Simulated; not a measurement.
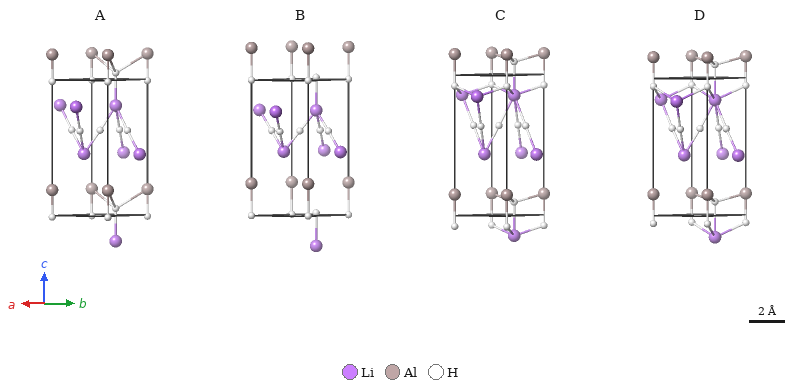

4 geometries from one relaxation of crystalline Li₂AlH₅ (a generated structure, set up in P3m1) (coarse preliminary run), in shuffled order. The picture is a ball-and-stick view of the cell of the calculation, seen from a free direction.

Level of theory: DFT PBE, scalar-relativistic, plane waves, PAW. Set-up: plane-wave cutoff 420 eV; k-point mesh 6 × 6 × 2; occupations gaussian; smearing width 0.1 eV; no spin polarisation; cell and atoms relaxed; force threshold 0.04 eV/Å; at most 70 steps.

Order the frames from highest to lowest energy.

Answer. B, A, D, C. They are steps 0, 2, 4, 10, at +3.161 eV per cell of the calculation, +1.596 eV per cell of the calculation, +0.169 eV per cell of the calculation relative to the last. The atom that moves furthest relative to the cell is the Al atom (0.72 Å along −c). Largest moves by element: Al 0.72 Å, Li 0.65 Å, H 0.63 Å. Cell: a = b 3.375 → 3.100 Å (−8.2 %), c 7.838 → 8.123 Å (+3.6 %). Volume −12.6 %. Some distances before and after: H–Li 2.646 → 1.879 Å, Al–H 2.611 → 1.852 Å, H–Li 1.529 → 1.973 Å, H–Li 1.533 → 1.853 Å. New bonds form: Al–H (2.61 → 1.85 Å), H–Li (2.65 → 1.88 Å). Among the angles between lasting bonds that change: H–Li–H 140.2° → 152.2°. The space group stays P3m1 (No. 156). After 8 accepted moves (10 points after the start) the energy has fallen by 3.161 eV per cell of the calculation. Largest force component: 2.8 eV/Å at the start, 0.016 eV/Å at the end. Pressure: 1.19 GPa at the start and −0.03 GPa at the end. At 2 points the geometry stayed and the basis and grid were re-selected for the new cell (energy shift of 4.6 meV per cell of the calculation at most each time).

Limits of the set-up: the k-point mesh is coarse for a cell with partly filled bands.

The PBE cell relaxation behind this (8 atoms in its input) took 18 s on one thread of Arm Neoverse V2, with a peak memory of 0.31 GiB. The command was `dft run input.yaml --threads 1 --pin off --max-ram 2048MiB --backend cpu --events-out ev --progress --plain --runs-dir out`. The host was shared with other jobs. The program was a development build.
